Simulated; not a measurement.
# KBF3: from a guess to a relaxed structure, part 3 of 3

Aim: relax a trial structure of KBF3 and see where it ends.

DFT PBE, scalar-relativistic, plane waves, PAW. The steps go on from the part before.

## 4. Final relaxation

The end of the coarse run is made exact in the group found at a tolerance of 0.06 Å and reduced to its primitive cell.

Input file input.yaml:

```yaml
crystal:
  lattice:
    - [5.8856694212, 0.0, 0.0]
    - [-2.9428347106, 5.097139237, 0.0]
    - [0.0, 0.0, 8.8659919494]
  atoms:
    - { symbol: K, position: [0.0, 0.0, 0.0] }
    - { symbol: K, position: [0.3333333333, 0.6666666667, 0.25] }
    - { symbol: K, position: [0.0, 0.0, 0.5] }
    - { symbol: K, position: [0.6666666667, 0.3333333333, 0.75] }
    - { symbol: B, position: [0.6666666667, 0.3333333333, 0.1184057622] }
    - { symbol: B, position: [0.6666666667, 0.3333333333, 0.3815942378] }
    - { symbol: B, position: [0.3333333333, 0.6666666667, 0.6184057622] }
    - { symbol: B, position: [0.3333333333, 0.6666666667, 0.8815942378] }
    - { symbol: F, position: [0.5, 0.0, 0.0] }
    - { symbol: F, position: [0.0, 0.5, 0.0] }
    - { symbol: F, position: [0.5, 0.5, 0.0] }
    - { symbol: F, position: [0.7941371324, 0.5882742649, 0.25] }
    - { symbol: F, position: [0.4117257351, 0.2058628676, 0.25] }
    - { symbol: F, position: [0.7941371324, 0.2058628676, 0.25] }
    - { symbol: F, position: [0.5, 0.0, 0.5] }
    - { symbol: F, position: [0.0, 0.5, 0.5] }
    - { symbol: F, position: [0.5, 0.5, 0.5] }
    - { symbol: F, position: [0.2058628676, 0.4117257351, 0.75] }
    - { symbol: F, position: [0.5882742649, 0.7941371324, 0.75] }
    - { symbol: F, position: [0.2058628676, 0.7941371324, 0.75] }
basis:
  ecutwfc: 420
kpoints:
  mp_grid: { grid: [6, 6, 4] }
hamiltonian:
  xc: pbe
scf:
  occupations: { method: gaussian, width: 0.02 }
output:
  forces: true
  stress: true
  eigenvalues: true
relax:
  adjacent_minimum: "off"
  f_tol: 0.01
  max_steps: 80
  cell: { stress_tol: 0.05 }
```

Launch:

```
$ dft run input.yaml --threads 1 --pin off --max-ram 2560MiB --backend cpu --events-out ev --progress --plain --runs-dir out
```

The log of the run:

```text
Warning: RAYON_NUM_THREADS=1 ignored (pool sized by the plan → 1); use --threads N
Engine: dft, x86_64-unknown-linux-gnu
Pseudopotentials: kind: paw
Pseudopotential: K, paw, valence charge 9, recommended cutoff 420 eV (normal), K.paw
Pseudopotential: B, paw, valence charge 3, recommended cutoff 420 eV (normal), B.paw
Pseudopotential: F, paw, valence charge 7, recommended cutoff 420 eV (normal), F.paw
Functional definition: PBE
  parameter kappa = 0.804
  parameter beta = 0.06672455060314922
  exchange = pbe_x(kappa = kappa, mu = beta*pi^2/3)
  correlation = pbe_c(beta = beta)
Crystal: 20 atoms, lattice volume = 265.980 Å³
Basis set: ecut = 420 eV, 5177 PW (Γ), exchange–correlation on 80×80×120 points (8 copies of the dense FFT grid, shifted against one another)
Bands: 86, of which v1, the nominal top of the filled ones, is band 66 counted from 1 (65 counted from 0)
Symmetry: 24 space group operations
Space group: P63/mmc (ITA 194), of the structure as read, at distance tolerance 6.4e-5 Å
k-points: 21 of 144
Non-local potential: K, projectors of the file, l = 0: 3, l = 1: 2, l = 2: 2
Non-local potential: B, projectors of the file, l = 0: 2, l = 1: 2, l = 2: 1
Non-local potential: F, projectors of the file, l = 0: 2, l = 1: 2, l = 2: 1
PAW form: soft (Blöchl's): semilocal exchange-correlation on the pseudo side does not see the compensation charge
PAW one-centre angular grid: K, 110 points (default); XC on 64 Gauss nodes
PAW one-centre angular grid: B, 110 points (default); XC on 64 Gauss nodes
PAW one-centre angular grid: F, 110 points (default); XC on 64 Gauss nodes
Initial density: superposition of atomic densities (neutral atoms: chi_scale 0, normalization atom), corrected by the library's trained network
Initial wavefunctions: pseudopotential atomic-orbital guess
Functional: x = pbe(κ = 0.804, μ = 0.2195149727645171), c = pbe(β = 0.06672455060314922)
SCF iter   1: F=—  HF=-16474.284314 eV  |F-HF|=—  |Δ(HF+E_count)|=         —  Δρ=6.57e-3  dr2=1.30e-1  ethr=1.77e-3  ⟨swp⟩=6.0  Hψ=7744  notcnv=0  defer=89
preconditioner: auto → Resta (q_TF=auto, 2.428 Å⁻¹)  ε∞=3.6  [insulator: Δε(μ)=0.359 eV  Ē_g=14.871 eV  σ=0.020 eV  W_gap=1.00  n_scr=54 (ndim 8)  ℏωp=24.1 eV  f_vac=0.090  D(μ)=0.00/eV (n_scr^D=0)  ε∞_Penn≈3.6]
SCF iter   2: F=—  HF=-16474.255753 eV  |F-HF|=—  |Δ(HF+E_count)|=   2.86e-2  Δρ=3.52e-3  dr2=3.03e-2  ethr=9.82e-5  ⟨swp⟩=2.0  Hψ=2201  notcnv=0  defer=299
SCF iter   3: F=—  HF=-16474.248289 eV  |F-HF|=—  |Δ(HF+E_count)|=   7.46e-3  Δρ=1.59e-3  dr2=8.53e-3  ethr=2.30e-5  ⟨swp⟩=2.0  Hψ=2878  notcnv=0  defer=299
SCF iter   4: F=—  HF=-16474.245974 eV  |F-HF|=—  |Δ(HF+E_count)|=   2.32e-3  Δρ=4.37e-4  dr2=5.92e-4  ethr=6.46e-6  ⟨swp⟩=2.0  Hψ=2426  notcnv=0  defer=299
SCF iter   5: F=—  HF=-16474.245997 eV  |F-HF|=—  |Δ(HF+E_count)|=   2.39e-5  Δρ=3.97e-4  dr2=3.03e-4  ethr=4.49e-7  ⟨swp⟩=2.0  Hψ=2683  notcnv=0  defer=299
SCF iter   6: F=—  HF=-16474.245933 eV  |F-HF|=—  |Δ(HF+E_count)|=   6.49e-5  Δρ=5.12e-5  dr2=8.25e-6  ethr=2.30e-7  ⟨swp⟩=2.0  Hψ=2603  notcnv=0  defer=299
SCF iter   7: F=—  HF=-16474.246615 eV  |F-HF|=—  |Δ(HF+E_count)|=   6.82e-4  Δρ=1.28e-5  dr2=5.33e-7  ethr=6.25e-9  ⟨swp⟩=2.0  Hψ=2717  notcnv=0  defer=299
SCF iter   8: F=-16474.246615 eV  HF=-16474.246615 eV  |F-HF|=1.79e-8  |Δ(HF+E_count)|=   6.02e-7  Δρ=2.38e-6  dr2=2.06e-8  ethr=7.58e-11  ⟨swp⟩=12.1  Hψ=9552  notcnv=0
SCF 1 converged in 8 iterations: F = -16474.246615 eV  dr2 = 2.06e-8
relax step   1: F+E_penalty+E_count = -16474.24661548 eV  Δ(F+E_penalty+E_count) = +0.000e0 eV  max|allowed force component| = 1.359e-2 eV/Å  Δτ_max = 0.0000 Å  P = +0.172 GPa  Ω = 265.980 Å³  (8 SCF iters, dr2 threshold 1.00e-7 eV, accepted)
[... from here on, the SCF cycles and remarks between the steps are left out ...]
relax step   2: F+E_penalty+E_count = -16474.24452615 eV  Δ(F+E_penalty+E_count) = +2.089e-3 eV  max|allowed force component| = 6.207e-2 eV/Å  Δτ_max = 0.0074 Å  P = -0.128 GPa  Ω = 267.658 Å³  energy of the carried Pulay correction = -5.700e-3 eV  (6 SCF iters, dr2 threshold 2.92e-7 eV, accepted)
relax step   3: F+E_penalty+E_count = -16474.24559813 eV  Δ(F+E_penalty+E_count) = -1.072e-3 eV  max|allowed force component| = 4.216e-2 eV/Å  Δτ_max = 0.0011 Å  P = -0.065 GPa  Ω = 267.432 Å³  energy of the carried Pulay correction = -4.933e-3 eV  (5 SCF iters, dr2 threshold 2.41e-7 eV, accepted)
relax step   4: F+E_penalty+E_count = -16474.24607762 eV  Δ(F+E_penalty+E_count) = -4.795e-4 eV  max|allowed force component| = 1.215e-2 eV/Å  Δτ_max = 0.0025 Å  P = +0.015 GPa  Ω = 267.438 Å³  energy of the carried Pulay correction = -4.953e-3 eV  (6 SCF iters, dr2 threshold 1.11e-7 eV, accepted)
relax step   5: F+E_penalty+E_count = -16474.24527483 eV  Δ(F+E_penalty+E_count) = +8.028e-4 eV  max|allowed force component| = 1.325e-3 eV/Å  Δτ_max = 0.0019 Å  P = +0.008 GPa  Ω = 267.708 Å³  energy of the carried Pulay correction = -5.868e-3 eV  (6 SCF iters, dr2 threshold 9.22e-9 eV, accepted)
relax step   6: F+E_penalty+E_count = -16474.25300666 eV  Δ(F+E_penalty+E_count) = -7.732e-3 eV  max|allowed force component| = 1.180e-3 eV/Å  Δτ_max = 0.0000 Å  P = +0.065 GPa  Ω = 267.708 Å³  stress off target by 1.02e-1 GPa  SCF on the basis re-selected at this cell (its energy is not comparable with the rows above)  (7 SCF iters)
relax step   7: F+E_penalty+E_count = -16474.25163608 eV  Δ(F+E_penalty+E_count) = +1.371e-3 eV  max|allowed force component| = 3.350e-5 eV/Å  Δτ_max = 0.0025 Å  P = +0.015 GPa  Ω = 268.191 Å³  energy of the carried Pulay correction = -1.652e-3 eV  (6 SCF iters, dr2 threshold 2.58e-8 eV, accepted)
relax step   8: F+E_penalty+E_count = -16474.25311533 eV  Δ(F+E_penalty+E_count) = -1.479e-3 eV  max|allowed force component| = 1.183e-4 eV/Å  Δτ_max = 0.0000 Å  P = +0.021 GPa  Ω = 268.191 Å³  stress off target by 2.87e-2 GPa  SCF on the basis re-selected at this cell (its energy is not comparable with the rows above)  (6 SCF iters)
basis re-selected at this cell: Δ(F+E_penalty+E_count) = -1.479e-3 eV, ΔP = +0.006 GPa vs the last step (what re-selecting the basis moved, of the pressure what is left beyond the Pulay correction that the steps carried, after the strain that the cell walked since its last selection, with what the two solves' SCF thresholds leave and, on support functions, any second-order correction that the steps lacked; it is no measure of the basis error at this ecutwfc). This SCF's stress stands 2.87e-2 GPa from its target on what of the cell is left free (relax.cell.stress_tol is 5.00e-2 GPa) and its largest allowed force component is 1.18e-4 eV/Å (relax.f_tol is 1.00e-2 eV/Å): within both
SCF converged after 6 iterations
Free energy (F): -16474.253115 eV
Harris-Foulkes:  -16474.253115 eV  (|F-HF|=0.00e0)
Internal energy: -16474.253115 eV  (E = F + TS)
E sigma→0 (E₀):  -16474.253115 eV
Fermi energy:    7.017328 eV
--- Per-component energies (eV) ---
  E_band       = -882.321136
  E_kinetic    = 3645.055178
  E_local      = -9717.628047  (includes V_loc(G=0)·N_el)
  E_nonlocal   = 982.660297
  E_hartree    = 3573.509892
  E_xc         = -1618.639434
  E_vxc        = -2029.117421  (∫ρ·V_xc dr)
  E_paw        = -5840.243130  (= ΣΔE_a)
  E_vpaw       = -910.335048  (= ΣTr[D̂ρ^β])
  E_aug_tail   = 0.024386  (compensation charges beyond the density's cutoff)
  E_ewald      = -7498.992257
  E_smearing   = -0.000000  (= −TS)
  E_closure    = 0.000000  (closes the sum)
  Σ components = -16474.253115   (vs F -16474.253115, Δ=0.00e0)
--- Forces (eV/Å), atoms counted from 1 ---
  atom   1  K      0.00000000    -0.00000000     0.00000000
  atom   2  K      0.00000000    -0.00000000     0.00000000
  atom   3  K      0.00000000    -0.00000000    -0.00000000
  atom   4  K     -0.00000000     0.00000000     0.00000000
  atom   5  B     -0.00000000    -0.00000000     0.00011835
  atom   6  B     -0.00000000    -0.00000000    -0.00011835
  atom   7  B      0.00000000     0.00000000     0.00011835
  atom   8  B     -0.00000000     0.00000000    -0.00011835
  atom   9  F     -0.00000000     0.00000000     0.00000000
  atom  10  F      0.00000000    -0.00000000     0.00000000
  atom  11  F      0.00000000    -0.00000000     0.00000000
  atom  12  F     -0.00000000    -0.00009931     0.00000000
  atom  13  F      0.00008601     0.00004966     0.00000000
  atom  14  F     -0.00008601     0.00004966     0.00000000
  atom  15  F     -0.00000000     0.00000000    -0.00000000
  atom  16  F     -0.00000000    -0.00000000    -0.00000000
  atom  17  F      0.00000000    -0.00000000     0.00000000
  atom  18  F     -0.00000000     0.00009931     0.00000000
  atom  19  F     -0.00008601    -0.00004966     0.00000000
  atom  20  F      0.00008601    -0.00004966     0.00000000
  max |Σ_I F_I| component: 9.71e-17 eV/Å
--- Stress (GPa, compression-positive) ---
        0.028707       0.000000       0.000000
        0.000000       0.028707       0.000000
        0.000000       0.000000       0.005720
  P = ⅓ Tr σ = 0.0210 GPa (0.210 kbar)
--- Band table (eV; the first three rows and the last of 21) ---
  k-point 0: bands = ["-24.9355", "-24.9299", "-24.2084", "-24.2031", "-21.2498", "-21.2269", "-19.8488", "-19.8488", "-19.8353", "-19.8353", "-18.0174", "-17.9227", "-17.6964", "-17.6964", "-17.6780", "-17.6780", "-8.5731", "-8.5008", "-8.4050", "-8.4050", "-8.4029", "-8.4029", "-7.8162", "-7.8162", "-7.7757", "-7.7757", "-7.7096", "-7.5628", "-5.1394", "-5.0974", "-4.8993", "-3.8743", "-2.6772", "-2.6772", "-2.4948", "-2.4948", "-2.2930", "-2.1755", "-2.1755", "-2.1334", "-2.1334", "-0.9858", "-0.4026", "-0.4026", "-0.3307", "-0.3307", "0.0028", "0.0028", "0.0288", "0.1103", "0.4634", "0.5105", "0.5105", "0.6970", "0.6970", "1.0517", "1.0517", "1.1358", "1.4168", "1.4168", "1.4208", "1.4344", "1.4344", "1.5231", "4.4496", "5.6907", "8.5195", "8.7434", "9.1350", "9.2751", "9.2751", "10.1641", "10.1641", "10.4606", "10.6877", "11.2771", "11.2771", "11.3526", "11.3526", "11.5360", "12.3002", "12.3002", "12.3123", "12.3123", "12.4578", "12.5791"]
[... 3 lines left out ...]
--- Relaxed structure (6 steps of the walk, 6 accepted, 2 SCFs on fresh bases) ---
  F+E_penalty+E_count = -16474.25311533 eV   max|allowed force component| = 1.183e-4 eV/Å   (the final SCF, on the basis selected at the relaxed cell)
  cell:  # Å, volume = 268.1912 Å³
    - [5.928146613951241, 0.0, 0.0]
    - [-2.9640733069756204, 5.133925565040476, 0.0]
    - [0.0, 0.0, 8.812031715312413]
  atoms:
    - { symbol: K, position: [3.1894595751284394e-20, -1.5421328288293313e-20, -7.337264766356195e-21] }
    - { symbol: K, position: [0.3333333333333333, 0.6666666666666667, 0.25] }
    - { symbol: K, position: [3.1894595751284376e-20, -1.5421328288293247e-20, 0.5] }
    - { symbol: K, position: [0.6666666666666667, 0.3333333333333333, 0.7500000000000002] }
    - { symbol: B, position: [0.6666666666666667, 0.3333333333333333, 0.11831249478329645] }
    - { symbol: B, position: [0.6666666666666667, 0.3333333333333333, 0.3816875052167037] }
    - { symbol: B, position: [0.3333333333333333, 0.6666666666666667, 0.6183124947832963] }
    - { symbol: B, position: [0.3333333333333333, 0.6666666666666667, 0.8816875052167038] }
    - { symbol: F, position: [0.5, -1.5421328288293322e-20, -7.33726476635618e-21] }
    - { symbol: F, position: [0.0, 0.5, -7.337264766356181e-21] }
    - { symbol: F, position: [0.5, 0.5, -7.337264766356192e-21] }
    - { symbol: F, position: [0.7928251182744145, 0.585650236548829, 0.25] }
    - { symbol: F, position: [0.414349763451171, 0.20717488172558554, 0.25] }
    - { symbol: F, position: [0.7928251182744145, 0.20717488172558554, 0.25] }
    - { symbol: F, position: [0.5, -1.5421328288293322e-20, 0.5] }
    - { symbol: F, position: [0.0, 0.5, 0.5] }
    - { symbol: F, position: [0.5, 0.5, 0.5] }
    - { symbol: F, position: [0.20717488172558554, 0.4143497634511711, 0.7500000000000002] }
    - { symbol: F, position: [0.585650236548829, 0.7928251182744144, 0.7500000000000002] }
    - { symbol: F, position: [0.20717488172558546, 0.7928251182744144, 0.7500000000000002] }
```

Wall time 4.6 min (1 thread of Intel Xeon at 2.70GHz, shared host); peak memory 0.74 GiB.

Relaxation path:

```
step  energy from step 1 (eV/cell)  largest force component (eV/Å)  pressure (GPa)  volume (Å³)
   1                        0.0000                          0.0136            0.17       265.98
   2                        0.0021                          0.0621           -0.13       267.66
   3                        0.0010                          0.0422           -0.07       267.43
   4                        0.0005                          0.0121            0.01       267.44
   5                        0.0013                          0.0013            0.01       267.71
   6                       -0.0064                          0.0012            0.06       267.71
   7                       -0.0050                          0.0000            0.02       268.19
   8                       -0.0065                          0.0001            0.02       268.19
```

Step 1 is the start. Steps 6, 8 each repeat the geometry before them on a plane-wave basis chosen anew, so the energy can jump there without any move.

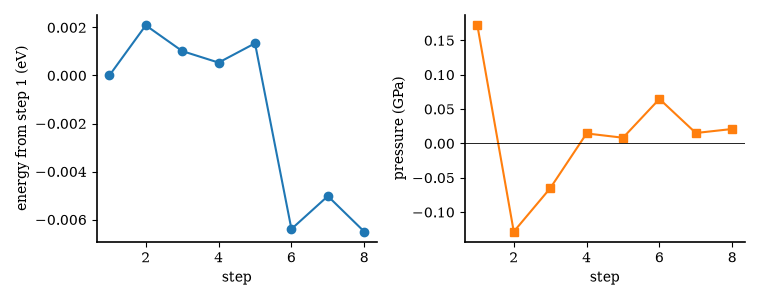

Energy and pressure along the relaxation.

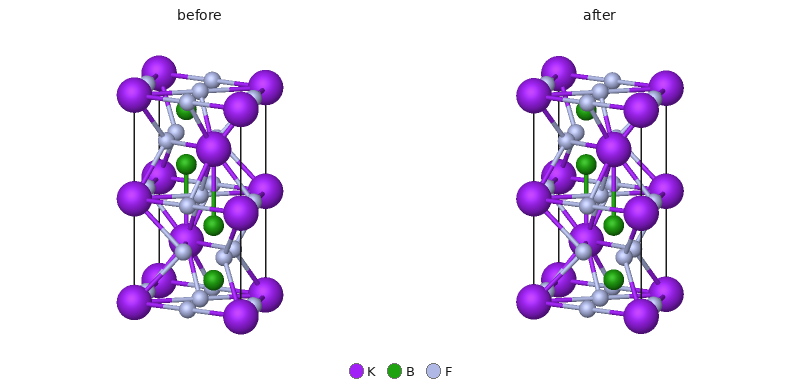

Before and after, at one scale. The change is too small to see at this scale.

|  | before | after | change |
| --- | --- | --- | --- |
| a (Å) | 5.886 | 5.928 | +0.7 % |
| b (Å) | 5.886 | 5.928 | +0.7 % |
| c (Å) | 8.866 | 8.812 | -0.6 % |
| volume (Å³/atom) | 13.30 | 13.41 | +0.8 % |
| shortest distance (Å) | 1.746 | 1.739 | -0.4 % |
| space group (0.01 Å) | P6_3/mmc | P6_3/mmc | same |

The run keeps the 24 symmetry operations of the start, so it could not have lowered the symmetry.

## 5. Results

The summary covers parts 1 to 3. Changes of volume or cell count from the first structure of part 1.

```
                                                              quantity                                                                       value
                                symmetry at the end (tolerance 0.02 Å)                                              space group P6_3/mmc (No. 194)
                                                     conventional cell  a = 5.928 Å, b = 5.928 Å, c = 8.812 Å, α = 90.00°, β = 90.00°, γ = 120.00°
                                                                volume                                                               13.41 Å³/atom
energy over the elements (uncorrected; H, N, O, F and Cl as molecules)                                                               -1.62 eV/atom
                                                       gap on the mesh                                                                     0.33 eV
```

The space group P6_3/mmc (No. 194) is kept, and the volume per atom shrinks by 1.4 % from the first guess. It lies below the elements, which doesn't yet make it stable: competing phases were not computed in this session. No finished test with a distortion of lower symmetry is shown, so the end may be a saddle point.
